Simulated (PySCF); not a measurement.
## Ge²⁺: atomic calculation

- system: Ge²⁺, configuration 1s2 2s2 2p6 3s2 3p6 3d10 4s1 4d1, multiplicity 3.
- method: unrestricted PBE0, aug-cc-pVDZ-PP with ECP10, scalar-relativistic core potential (PySCF)

The input:
```python
from pyscf import gto, scf, dft, mp, cc
mol = gto.M(atom="Ge 0 0 0", charge=2, spin=2, symmetry="D2h",
            basis="aug-cc-pVDZ-PP",
            ecp="aug-cc-pVDZ-PP")
mf = dft.UKS(mol, xc="PBE0")
mf.irrep_nelec = {'Ag': (4, 3), 'B1g': (2, 1), 'B2g': (1, 1), 'B3g': (1, 1), 'B1u': (1, 1), 'B2u': (1, 1), 'B3u': (1, 1)}
mf.kernel()
```

The script is an equivalent of what the driver set up; the driver started from orbitals of its own, so the log can be shorter than this script's would be, and it computed the properties (radii, ⟨L²⟩, response) afterwards. It held the occupations shell by shell, which the script's counts by irreducible representation don't always enforce.

Hardware: 1 CPU thread, shared host.

Output (extracts):
```
damping factor = 0
level_shift factor = 0
DIIS = <class 'pyscf.scf.diis.CDIIS'>
diis_start_cycle = 1
diis_space = 10
diis_damp = 0
SCF conv_tol = 1e-09
SCF conv_tol_grad = None
number electrons alpha = 11  beta = 9
XC functionals = PBE0
    C. Adamo and V. Barone.,  J. Chem. Phys. 110, 6158 (1999)
    M. Ernzerhof and G. E. Scuseria.,  J. Chem. Phys. 110, 5029 (1999)
cycle= 1 E= -292.892882902544  delta_E= -0.0039  |g|= 0.023  |ddm|= 0.194
cycle= 2 E= -292.893047948348  delta_E= -0.000165  |g|= 0.00723  |ddm|= 0.0403
cycle= 3 E= -292.893063545509  delta_E= -1.56e-05  |g|= 0.00026  |ddm|= 0.0103
cycle= 4 E= -292.893063709786  delta_E= -1.64e-07  |g|= 9.57e-06  |ddm|= 0.00181
cycle= 5 E= -292.893063709922  delta_E= -1.35e-10  |g|= 4.48e-07  |ddm|= 7.55e-05
converged SCF energy = -292.893063709922  <S^2> = 2.0001427  2S+1 = 3.0000952
```

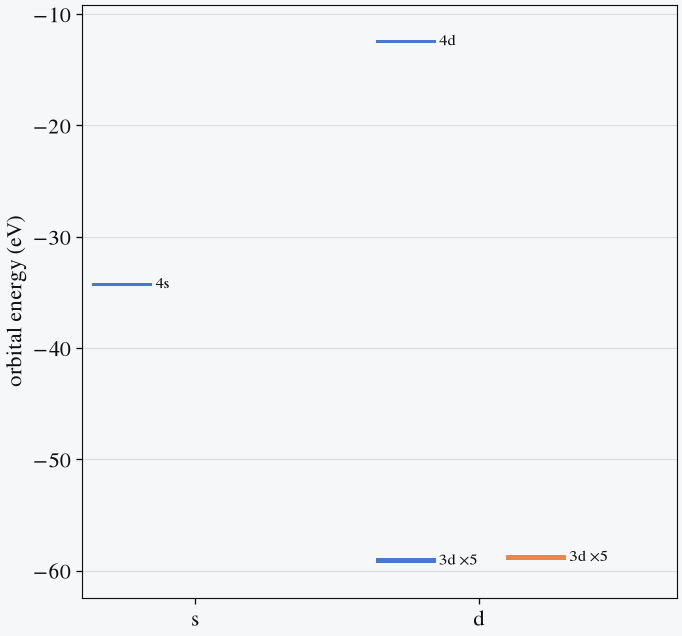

Orbital energies of the mean field, from the top down to −59.2 eV, by angular momentum, α spin at the left of each column and β at the right; ×n counts the orbitals under one label. Empty levels that the record names by l alone aren't drawn. The highest filled orbital is 4d α at −12.4 eV, the lowest empty one s β at −29.6 eV.

Summary:

| quantity | value |
| --- | --- |
| outcome | converged |
| total energy (valence electrons, under a core potential) | −292.893064 hartree |
| ⟨S²⟩ | 2.000 |
| ⟨L²⟩ | 6.00 |
| SCF iterations | 5 |
| CPU time | 2.8 s (integrals apart) |

Remarks:

The driver held the occupations shell by shell, and empty p levels lie below the filled 4d. This is not the ground configuration of the species. Limits: unstable response matrix: no polarizability.
